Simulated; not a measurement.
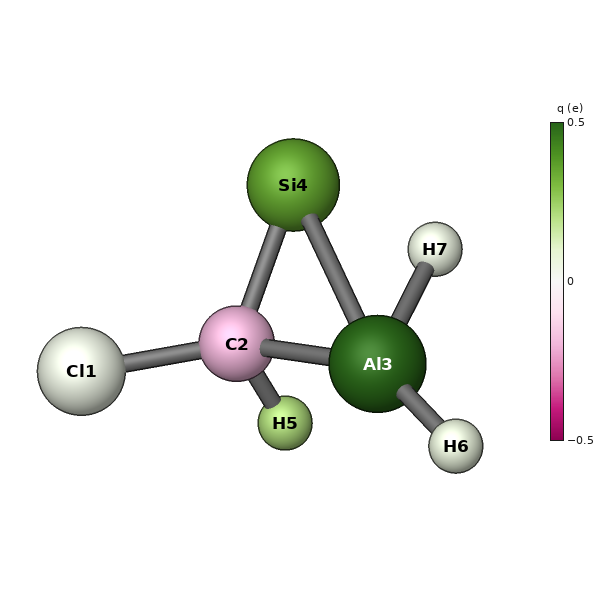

Atoms are coloured by their Mulliken charges. State: charge +1, singlet. Computed geometry: PBE0-D4/def2-TZVP optimisation. No frequency run is at hand to confirm it as a minimum. Properties computed with RKS PBE0-D4/def2-TZVP.

Give the Mulliken charges atom by atom.

```tsv
atom	value (e)
Cl1	0.04
C2	−0.20
Al3	0.48
Si4	0.35
H5	0.21
H6	0.06
H7	0.05
```

Mulliken values depend strongly on the basis set and can even reverse the polarity of a bond.

Timing: the PBE0-D4/def2-TZVP run behind this (7 atoms in its input) needed 29 s on 2 threads of Arm Neoverse V2. The host was shared with other jobs. The program was a development build.
